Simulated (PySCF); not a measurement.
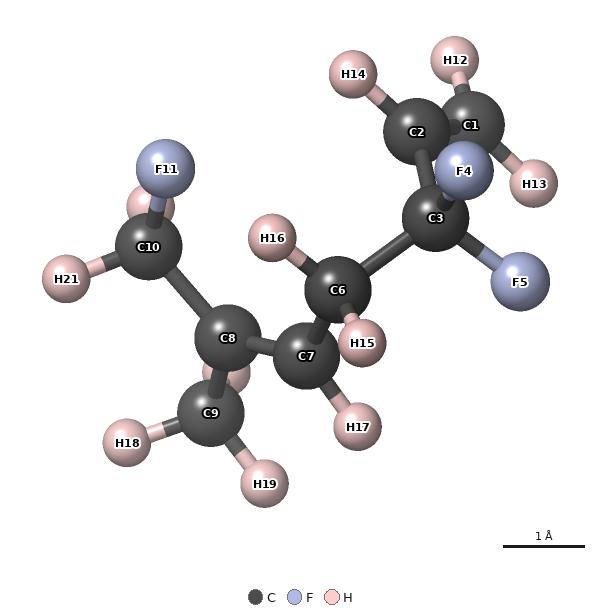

**Figure 1.** The structure as given in the input (ball-and-stick view, seen at a tilt; atoms are numbered from 1 in the order of the input).

# Two runs on C$_{8}$H$_{11}$F$_{3}$

System: C$_{8}$H$_{11}$F$_{3}$.
Method of run 1: GIAO PBE0/pcSseg-1 NMR shielding, non-relativistic, IEF-PCM acetonitrile (PySCF 2.14.0).

The geometry comes from this level: PBE0-D3(BJ)/def2-SVP. Text and figures count atoms from 1; the logs count them from 0 in places.

**Input, run 1**
```
{"job": {"kind": "nmr", "xc": "PBE0", "basis": "pcSseg-1", "solvent": "acetonitrile", "pop": true}, "charge": 0, "multiplicity": 1}
C      2.420221     0.646072     1.118999
C      2.086446    -0.336708     0.287811
C      1.784359    -0.130640    -1.166429
F      2.652814    -0.881624    -1.903126
F      2.004511     1.166580    -1.516064
C      0.370684    -0.520041    -1.578080
C     -0.673087     0.344804    -0.944128
C     -1.438421     0.096469     0.128206
C     -2.412193     1.119211     0.638882
C     -1.460920    -1.156351     0.951724
F     -0.509130    -2.090659     0.628105
H      2.631842     0.448939     2.172759
H      2.493791     1.678129     0.767459
H      1.992030    -1.371212     0.629092
H      0.341563    -0.402652    -2.673033
H      0.233738    -1.580805    -1.345028
H     -0.786698     1.334784    -1.399726
H     -3.432049     0.704569     0.714729
H     -2.451262     1.995815    -0.021047
H     -2.133710     1.463698     1.649379
H     -2.452958    -1.636674     0.858882
H     -1.327599    -0.889299     2.016146
```

The first line tells a small driver script what to run in PySCF; the rest is the geometry in Å.

Command:
```bash
OMP_NUM_THREADS=1 python <driver script> task.json out
```

Hardware: 1 CPU thread, shared host.

**Output (run 1)**
```
coarse grid: 18768 points
cycle   1  E = -610.0405684813  dE =  1.337e+00  |g| = 8.301e-01  |ddm| = 4.127e+00
cycle   2  E = -609.9614562641  dE =  7.911e-02  |g| = 1.124e+00  |ddm| = 1.201e+00
cycle   3  E = -610.1610569120  dE = -1.996e-01  |g| = 9.311e-02  |ddm| = 7.101e-01
cycle   4  E = -610.1625851533  dE = -1.528e-03  |g| = 4.420e-02  |ddm| = 1.026e-01
cycle   5  E = -610.1630219384  dE = -4.368e-04  |g| = 1.181e-02  |ddm| = 3.800e-02
cycle   6  E = -610.1630518953  dE = -2.996e-05  |g| = 3.674e-03  |ddm| = 9.859e-03
cycle   7  E = -610.1630549887  dE = -3.093e-06  |g| = 7.427e-04  |ddm| = 3.071e-03
final grid: 183568 points
cycle   8  E = -610.2491678338  dE = -6.774e-05  |g| = 9.353e-03  |ddm| = 4.092e-02
cycle   9  E = -610.2491607663  dE =  7.067e-06  |g| = 1.166e-02  |ddm| = 1.676e-02
cycle  10  E = -610.2491886310  dE = -2.786e-05  |g| = 1.432e-03  |ddm| = 8.846e-03
cycle  11  E = -610.2491889703  dE = -3.393e-07  |g| = 2.644e-04  |ddm| = 1.156e-03
cycle  12  E = -610.2491889808  dE = -1.044e-08  |g| = 1.394e-04  |ddm| = 2.637e-04
cycle  13  E = -610.2491889851  dE = -4.317e-09  |g| = 2.720e-05  |ddm| = 1.203e-04
cycle  14  E = -610.2491889853  dE = -1.553e-10  |g| = 8.053e-06  |ddm| = 2.754e-05
converged SCF energy = -610.2491889853

GIAO shielding tensors (ppm)
atom      isotropic    diamagn.    paramagn.     s11        s22        s33       span
  0 C       56.268     255.029    -198.761    -63.951     57.796    174.959    238.910
  1 C       41.316     260.003    -218.688    -76.794     57.031    143.710    220.504
  2 C       59.790     249.194    -189.403     48.323     58.109     72.939     24.616
  3 F      286.413     471.838    -185.425    194.681    326.119    338.438    143.757
  4 F      315.810     478.001    -162.191    231.246    340.662    375.521    144.275
  5 C      146.881     252.100    -105.218    124.945    148.029    167.671     42.726
  6 C       60.478     257.955    -197.477    -37.718     75.092    144.060    181.778
  7 C       37.547     265.319    -227.773    -77.435     41.117    148.958    226.392
  8 C      163.395     246.673     -83.279    147.669    153.355    189.161     41.492
  9 C       95.281     239.477    -144.196     56.749     77.757    151.337     94.588
 10 F      424.678     478.535     -53.856    384.542    425.449    464.043     79.501
 11 H       25.273      29.448      -4.174     22.096     24.763     28.961      6.865
 12 H       25.251      31.378      -6.127     21.091     24.513     30.148      9.058
 13 H       25.069      32.378      -7.310     22.974     24.821     27.411      4.437
 14 H       28.742      30.457      -1.715     25.179     27.839     33.206      8.027
 15 H       27.870      32.654      -4.784     23.525     28.153     31.932      8.407
 16 H       25.777      34.893      -9.115     22.289     25.562     29.481      7.192
 17 H       29.684      27.290       2.394     25.582     27.512     35.957     10.375
 18 H       29.536      30.018      -0.482     25.555     28.735     34.318      8.762
 19 H       29.578      29.428       0.150     25.815     27.723     35.196      9.381
 20 H       25.921      27.484      -1.563     21.468     26.438     29.856      8.388
 21 H       26.085      29.321      -3.235     21.998     26.318     29.940      7.941
```

The input of run 2 differs as follows (lines with − go, lines with + come):
```diff
-"solvent": "acetonitrile"
-"pop": true
+"solvent": "methanol"
+"pop": false
```

Predict how the results change.

The total energy of run 2 is 0.02 kcal/mol higher: the change of the electrostatic solvation energy at this fixed geometry, without cavity or dispersion terms. No shielding changes by as much as 0.05 ppm. The number of SCF iterations is the same.

**Output (run 2)**
```
coarse grid: 18768 points
cycle   1  E = -610.0405148459  dE =  1.337e+00  |g| = 8.301e-01  |ddm| = 4.127e+00
cycle   2  E = -609.9613733739  dE =  7.914e-02  |g| = 1.124e+00  |ddm| = 1.201e+00
cycle   3  E = -610.1610172169  dE = -1.996e-01  |g| = 9.313e-02  |ddm| = 7.103e-01
cycle   4  E = -610.1625462411  dE = -1.529e-03  |g| = 4.423e-02  |ddm| = 1.026e-01
cycle   5  E = -610.1629834812  dE = -4.372e-04  |g| = 1.182e-02  |ddm| = 3.804e-02
cycle   6  E = -610.1630134903  dE = -3.001e-05  |g| = 3.675e-03  |ddm| = 9.868e-03
cycle   7  E = -610.1630165864  dE = -3.096e-06  |g| = 7.433e-04  |ddm| = 3.073e-03
final grid: 183568 points
cycle   8  E = -610.2491295780  dE = -6.774e-05  |g| = 9.355e-03  |ddm| = 4.092e-02
cycle   9  E = -610.2491224960  dE =  7.082e-06  |g| = 1.167e-02  |ddm| = 1.676e-02
cycle  10  E = -610.2491503802  dE = -2.788e-05  |g| = 1.432e-03  |ddm| = 8.852e-03
cycle  11  E = -610.2491507197  dE = -3.395e-07  |g| = 2.647e-04  |ddm| = 1.156e-03
cycle  12  E = -610.2491507302  dE = -1.046e-08  |g| = 1.396e-04  |ddm| = 2.641e-04
cycle  13  E = -610.2491507345  dE = -4.328e-09  |g| = 2.724e-05  |ddm| = 1.205e-04
cycle  14  E = -610.2491507346  dE = -1.564e-10  |g| = 8.065e-06  |ddm| = 2.759e-05
converged SCF energy = -610.2491507346

GIAO shielding tensors (ppm)
atom      isotropic    diamagn.    paramagn.     s11        s22        s33       span
  0 C       56.277     255.028    -198.751    -63.939     57.819    174.952    238.891
  1 C       41.314     260.004    -218.690    -76.798     57.030    143.709    220.507
  2 C       59.795     249.189    -189.394     48.330     58.109     72.947     24.617
  3 F      286.392     471.835    -185.443    194.658    326.097    338.420    143.762
  4 F      315.797     477.999    -162.202    231.236    340.652    375.502    144.265
  5 C      146.879     252.098    -105.219    124.942    148.027    167.668     42.726
  6 C       60.460     257.953    -197.493    -37.744     75.067    144.057    181.800
  7 C       37.569     265.320    -227.751    -77.407     41.157    148.956    226.363
  8 C      163.392     246.672     -83.280    147.666    153.355    189.156     41.491
  9 C       95.284     239.473    -144.190     56.751     77.762    151.338     94.587
 10 F      424.660     478.532     -53.872    384.532    425.428    464.019     79.487
 11 H       25.275      29.449      -4.174     22.097     24.765     28.962      6.865
 12 H       25.251      31.378      -6.127     21.092     24.513     30.149      9.057
 13 H       25.069      32.379      -7.310     22.974     24.822     27.412      4.438
 14 H       28.742      30.457      -1.715     25.180     27.840     33.207      8.027
 15 H       27.870      32.654      -4.784     23.526     28.153     31.932      8.406
 16 H       25.777      34.892      -9.115     22.289     25.561     29.481      7.192
 17 H       29.685      27.292       2.393     25.584     27.513     35.958     10.374
 18 H       29.536      30.018      -0.482     25.556     28.735     34.317      8.762
 19 H       29.579      29.429       0.150     25.816     27.724     35.196      9.380
 20 H       25.922      27.485      -1.563     21.470     26.440     29.857      8.388
 21 H       26.087      29.322      -3.235     22.000     26.320     29.940      7.941
```

**The two runs side by side**

| quantity | run 1 | run 2 |
| --- | --- | --- |
| outcome | converged | converged |
| total energy (hartree) | −610.249189 | −610.249151 |
| HOMO (eV) | −7.09 | −7.09 |
| LUMO (eV) | −0.18 | −0.18 |
| dipole moment (D) | 4.76 | 4.76 |
| shielding of C1 (ppm) | 56.3 | 56.3 |
| shielding of C3 (ppm) | 59.8 | 59.8 |
| shielding of F4 (ppm) | 286.4 | 286.4 |
| shielding of F5 (ppm) | 315.8 | 315.8 |
| shielding of C7 (ppm) | 60.5 | 60.5 |
| shielding of C8 (ppm) | 37.5 | 37.6 |
| shielding of F11 (ppm) | 424.7 | 424.7 |
| SCF iterations | 14 | 14 |
| basis functions | 242 | 242 |
| wall time (shared host) | 2.4 min | 2.4 min |

Hardware for the timed runs behind this: one thread of Intel Xeon at 2.5 GHz. The machines were shared with other jobs.
